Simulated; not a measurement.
# NaI (model cell, started as CsCl type): phonons and vibrational spectra, part 3 of 3

Task: relax NaI (model cell, started as CsCl type), then find its harmonic phonons.

DFT PBEsol, scalar-relativistic, plane waves, PAW; PAW set soft_1.

So far. Step 6 (Relaxing to small forces for the phonons, k-mesh …): The forces vanish by symmetry and the pressure is -0.002 GPa, within the tolerances set. The cell now holds 31.70 Å³/atom. Step 7 (Linear response at the zone centre): Before it was imposed, the acoustic sum rule was missed by 5.2e-4 eV/Å² and the charge sum rule by 0.0014 e. Small misses are needed for a sound result but don't prove that mesh and cutoff are converged. The relaxed cell has a = 3.988 Å (conventional setting).

The structure was built from a prototype and need not be the compound's stable phase.

### Step 8. The dispersion

Stability and thermal properties need the whole zone. Linear response on a 4×4×4 q mesh gives force constants as far as a supercell of that size would, and the tensors from the zone-centre run are typed in so that the long-range dipole term is interpolated apart.

File input.yaml:

```yaml
crystal:
  lattice:
    - [3.987560272, 0.0, 0.0]
    - [0.0, 3.987560272, 0.0]
    - [0.0, 0.0, 3.987560272]
  atoms:
    - { symbol: Na, position: [0.0, 0.0, 0.0] }
    - { symbol: I, position: [0.5, 0.5, 0.5] }
kpoints:
  mp_grid: { grid: [12, 12, 12] }
hamiltonian:
  xc: pbesol
  pseudopotentials: { kind: paw, paw: { folder: soft_1 }, xc_functional: pbe }
scf:
  occupations: { method: fixed }
output:
  eigenvalues: true
phonons:
  method: dfpt
  qmesh: [4, 4, 4]
  temperatures: { t_max: 1000, t_step: 50 }
  qpath:
    path:
      - [[0.0, 0.0, 0.0], [0.0, 0.5, 0.0], [0.5, 0.5, 0.0], [0.0, 0.0, 0.0], [0.5, 0.5, 0.5], [0.0, 0.5, 0.0]]
      - [[0.5, 0.5, 0.5], [0.5, 0.5, 0.0]]
    npoints: 10
  non_analytic_term:
    high_frequency_dielectric_tensor: [[3.8371, 0.0, 0.0], [0.0, 3.8371, 0.0], [0.0, 0.0, 3.8371]]
    born_effective_charges:
      - { species: Na, tensor: [[1.3223, 0.0, 0.0], [0.0, 1.3223, 0.0], [0.0, 0.0, 1.3223]] }
      - { species: I, tensor: [[-1.3223, 0.0, 0.0], [0.0, -1.3223, 0.0], [0.0, 0.0, -1.3223]] }
    source: "zone-centre run at this cell"
```

Launch:

```bash
$ dft run input.yaml --threads 4 --pin off --max-ram 10240MiB --backend cpu --events-out ev --progress --plain --runs-dir out
```

Numbers of over 12 decimals in the logs are rounded to 6 here.

Output:

```text
[...]
Crystal: 2 atoms, lattice volume = 63.405 Å³
Basis set: ecut = 420 eV, 1237 PW (Γ), exchange–correlation on 54×54×54 points (8 copies of the dense FFT grid, shifted against one another)
Bands: 17, of which v1, the nominal top of the filled ones, is band 13 counted from 1 (12 counted from 0)
Symmetry: 48 space group operations
k-points: 84 of 1728
[...]
SCF iter   1: F=—  HF=-8911.645208 eV  |F-HF|=—  |Δ(HF+E_count)|=         —  Δρ=6.16e-2  dr2=2.36e0  ethr=3.10e-3  ⟨swp⟩=5.0  Hψ=6686  notcnv=0  defer=139
[...]
SCF iter  10: F=-8910.506175 eV  HF=-8910.506175 eV  |F-HF|=1.82e-12  |Δ(HF+E_count)|=  1.38e-10  Δρ=5.77e-8  dr2=1.23e-12  ethr=1.00e-12  ⟨swp⟩=12.0  Hψ=9570  notcnv=0
SCF 1 converged in 10 iterations: F = -8910.506175 eV  dr2 = 1.23e-12
[...]
NSCF: frozen V_eff on 84 k-points
[...]
DFPT response loops at q = (0, 0, 0) (fractional): preconditioner auto → none (the input reference at scf.mixing.eps_inf says where Resta's filter doesn't serve); β = 0.50; Broyden in place of MSR1
[...]
SCF converged after 10 iterations
Free energy (F): -8910.506175 eV
[...]
Internal energy: -8910.506175 eV  (E = F + TS)
E sigma→0 (E₀):  -8910.506175 eV
Fermi energy:    4.584637 eV
[...]
--- Band table (eV; the first three rows and the last of 84) ---
  k-point 0: bands = [... 9 lower, -7.4416, 3.8779, 3.8779, 3.8779, 6.8517, 9.9997, 9.9997, 15.9532]
  k-point 1: bands = [... 9 lower, -7.4192, 3.5597, 3.8995, 3.8995, 7.0924, 10.0584, 10.2430, 15.3618]
  k-point 2: bands = [... 9 lower, -7.3567, 2.8826, 3.9599, 3.9599, 7.5657, 10.2334, 10.8848, 14.4774]
  k-point 83: bands = [... 9 lower, -6.4556, 2.3188, 2.3188, 2.3188, 8.6025, 8.6025, 8.6025, 11.2872]
--- Phonons (Γ-DFPT): 2 representative perturbations + reference (Σ response iterations 6) ---
  ASR residual: 9.678e-5 → 0.000e0 eV/Å²; symmetrization residual: 1.166e-6 eV/Å²
  ASR residual per site (eV/Å²): 8.65e-5 9.68e-5
  Γ frequencies (cm⁻¹): 0.00 0.00 0.00 53.18 53.18 53.18
--- Phonons (arbitrary-q DFPT): 10 irreducible q on the 4×4×4 mesh ---
  q = [0.0000, 0.0000, 0.0000] (star 1, of the zone-centre solve; hermiticity 1.15e-5, symmetrization 6.08e-10): -0.00 -0.00 0.00 53.18 53.18 53.18
  q = [0.0000, 0.0000, 0.2500] (star 6, 4 solved perturbations in 1848 linear systems a pass and spin channel, the states on 588 of 1728 k-point pairs; hermiticity 2.53e-6, symmetrization 1.51e-11): -18.70 -18.70 51.76 51.76 64.96 155.74
[...]
q = [0.0000, 0.2500, -0.5000] (star 12, 6 solved perturbations on 588 of 1728 k-point pairs; hermiticity 4.09e-6, symmetrization 3.07e-13): -41.34 47.45 55.69 71.38 84.06 120.77
[...]
sum rule: each row above includes the acoustic sum rule's correction from the zone centre's row sums; it moved no ω² by more than (1.01 cm⁻¹)²
  mesh force constants: q→R imaginary residual 2.22e-19; ASR residual 9.678e-5 → 0.000e0 eV/Å²; symmetrization residual 1.110e-15 eV/Å²
  interpolated dispersion: 63 rows × 6 modes
  density of states and harmonic sums: on the 16×16×16 q-mesh, interpolated from the force constants of a 4×4×4 supercell (with the dipole–dipole term of supplied tensors)
  largest difference from the sums on the solved wave vectors: F 5.80e-2 eV, S 6.96e-5 and C_V 1.22e-5 eV/K
  zero-point energy: 0.024078 eV/cell   skipped modes (ω ≤ 0): 111, of them read as no rigid motion or as one in doubt: 108 (6.145e-1 modes/cell left out, lowest -50.42 cm⁻¹)   left out of the sums: 1.03e-1 of the cell's modes: C_V's classical limit lies that fraction below 3 k_B per atom; for a crystal, a wire or a layer, F and S can be off by more, and a phonons.interpolated_qmesh denser along its periods is the remedy for the sampling
```

Elapsed: 4.3 min, on 4 threads of AMD EPYC 7R13 (Zen 3), shared host; peak memory 2.4 GiB; 17 min of CPU time.

This step gave:

- sum-rule residual before enforcement: 9.68e-5 eV/Å²
- lowest frequency on the path: -50.42 cm⁻¹
- highest frequency on the path or at a solved wavevector: 165.8 cm⁻¹
- lowest mode on the q mesh (acoustic modes at Γ apart): -50.42 cm⁻¹

Frequencies (cm⁻¹) solved at each irreducible wavevector; negative means imaginary. Frequencies by wavevector, by row:

```csv
q in reciprocal lattice units,star,mode 1,mode 2,mode 3,mode 4,mode 5,mode 6
0 0 0,1,0,0,0,53.2,53.2,53.2
0 0 0.25,6,-18.7,-18.7,51.8,51.8,65,155.7
0 0 -0.5,3,-31.8,-31.8,52.5,52.5,87.4,165.8
0 0.25 0.25,12,-30.6,49.2,60.1,61.9,72.6,123.4
0 0.25 -0.5,12,-41.3,47.5,55.7,71.4,84.1,120.8
0 -0.5 -0.5,3,-50.4,42,77.4,77.4,87.6,87.6
0.25 0.25 0.25,8,55.8,55.8,56.3,74.2,74.2,101.5
0.25 0.25 -0.5,12,48.3,50.2,69.4,77.6,79.5,104
0.25 -0.5 -0.5,6,40.9,74,74,76.3,92.4,92.4
-0.5 -0.5 -0.5,1,68.5,68.5,68.5,98.8,98.8,98.8
```

Interpolated from a 4×4×4 q mesh, with the LO-TO term (at Γ the limit along the path; where Γ stands inside the path, tables give the limit on arrival). The phonon branches at the labelled points (cm⁻¹):

```csv
point,branch 1,branch 2,branch 3,branch 4,branch 5,branch 6
Γ,0,0,0,53,53,145
X,-32,-32,52,52,87,166
M,-50,42,77,77,88,88
Γ,0,0,0,53,53,145
R,68,68,68,99,99,99
X,-32,-32,52,52,87,166
jump to R,68,68,68,99,99,99
M,-50,42,77,77,88,88
```

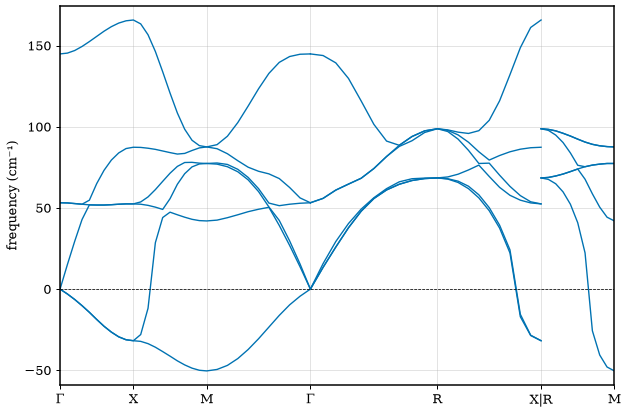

Phonon branches along the path.

The phonon density of states has structure finer than the step of the table below, so its rows give means over 10 cm⁻¹, whole bins alone (the curve runs from -51 to 167 cm⁻¹). Peaks (cm⁻¹: height): 53.0: 0.115, 77.0: 0.130, 83.0: 0.0818, 95.0: 0.0547.

Tetrahedra on a 16×16×16 mesh, mean over bins of 2 cm-1. Interpolated from a 4×4×4 q mesh. Phonon density of states against wavenumber; means over each step:

```csv
wavenumber (cm⁻¹),phonon density of states (1/cm⁻¹/cell)
-40,0.0113
-30,0.0185
-20,0.0135
-10,0.0102
0,0.00968
10,0.00956
20,0.0120
30,0.0163
40,0.0233
50,0.0741
60,0.0844
70,0.103
80,0.0858
90,0.0404
100,0.0246
110,0.0136
120,0.0121
130,0.0117
140,0.0126
150,0.00820
160,0.00310
```

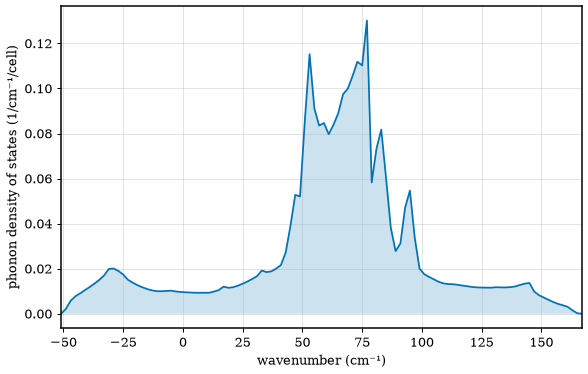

Phonon density of states, plotted against wavenumber.

The partial phonon density of states has structure finer than the step of the table below, so its rows give means over 20 cm⁻¹, whole bins alone (the curve runs from -60 to 180 cm⁻¹). Peaks (cm⁻¹: height): I -25.2: 0.0225, 76.1: 0.0752; Na 53.4: 0.0669, 67.1: 0.0589, 92.8: 0.0449.

Phonopy on the run's constants, 15x15x15 mesh, Gaussian sigma 2.0 cm-1. Interpolated from a 4×4×4 q mesh. The partial phonon density of states by wavenumber; means over each step; values in 1/cm⁻¹/cell:

```csv
wavenumber (cm⁻¹),I,Na
-40,0.0121,2.2e-5
-20,0.0162,2.6e-4
0,0.00375,1.9e-4
20,0.0131,4.8e-4
40,0.0209,0.0102
60,0.0370,0.0526
80,0.0445,0.0352
100,7.4e-4,0.0251
120,6.7e-4,0.0117
140,7.0e-4,0.0109
160,9.0e-5,0.00333
```

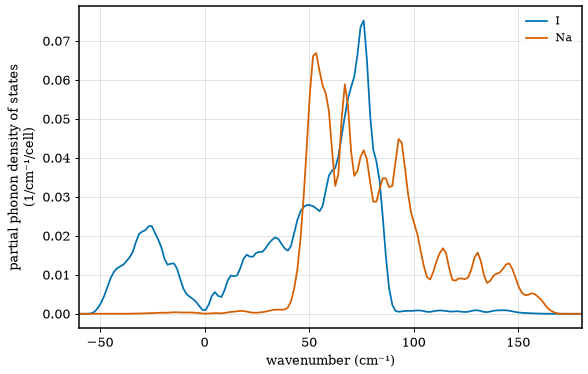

Partial phonon density of states against wavenumber.

Second derivatives of the energy by pair, one row for each kind of neighbour of each atom listed. Each entry sums the pair over the periodic images of the supercell that the q mesh stands for, and in a polar crystal it holds the long-range dipole part too. Force constants by pair, by row:

```csv
atom,neighbour,distance (Å),third of the trace (eV/Å²),along the pair's line (eV/Å²)
Na1,itself,0,0.6325,–
Na1,I,3.453,-0.0629,-0.0183
Na1,Na,3.988,0.007,-0.1959
Na1,Na,5.639,4.00e-4,-0.0721
Na1,I,6.613,0.0041,0.0491
Na1,Na,6.907,-0.031,-0.0856
I2,itself,0,1.411,–
I2,Na,3.453,-0.0629,-0.0183
I2,I,3.988,-0.1502,-0.8386
I2,I,5.639,0.0034,-0.0394
I2,Na,6.613,0.0041,0.0491
I2,I,6.907,-0.0016,-0.0208
```

Symmetry leaves 10 wavevectors to solve. The lowest mode among them, the acoustic zeros apart, lies at q = (0, -0.5, -0.5) and is imaginary, 50.4i cm⁻¹, so the energy falls along it.

### Step 9. Summary of results

| Property | Result |
| --- | --- |
| space group after relaxation (within 0.01 Å) | Pm-3m |
| volume per atom | 31.7 Å³ |
| gap on the k-mesh | 2.27 eV |
| highest optical mode at the zone centre (no LO-TO term) | 53.2 cm⁻¹ |
| top of the zone-centre spectrum with the field | 145 cm⁻¹ |
| lowest optical zone-centre mode | 53.2 cm⁻¹ |
| mean high-frequency dielectric constant | 3.84 |
| mean static dielectric constant | 28.5 |
| largest Born charge (third of the trace) | 1.32 e |
| lowest mode on the q mesh (acoustic modes at Γ apart) | -50.4 cm⁻¹ |
| highest frequency on the path or at a solved wavevector | 166 cm⁻¹ |
| imaginary modes on the 4×4×4 q mesh | yes |

Modes are clearly imaginary (beyond 10i cm⁻¹) at 5 of the 10 irreducible wavevectors, most at q = (0, -0.5, -0.5) (50.4i cm⁻¹), so this structure is not a minimum of the energy. Without the field, the optical modes at Γ form one degenerate level at 53 cm⁻¹. The highest mode in this list at Γ, 53.2 cm⁻¹, is mostly motion of Na (85 % of the kinetic energy). With the macroscopic field of the longitudinal modes the top of the zone-centre spectrum lies at 145 cm⁻¹, against 53 cm⁻¹ without it. Lattice motion raises the mean dielectric constant from 3.837 to 28.49. The strongest infrared line is at 53 cm⁻¹. No mode is Raman active to first order. Spin-orbit coupling is left out, which can matter for the heavy elements here. The PAW files were made for PBE and serve the other functionals too. The starting cell was built on a prototype and not taken from a measurement, so the phase need not exist. These are harmonic frequencies at zero temperature: anharmonic shifts, linewidths and thermal expansion are left out.

[Logs are printed without paths, hosts, clocks, repeated set-up lines and the standing remarks that a program may print on its own settings, such as how far it seeks lower states.]

[Hosts, paths, dates, database ids (printed as entryN), source tags and the programs' standing remarks are cut or masked in the printed files.]
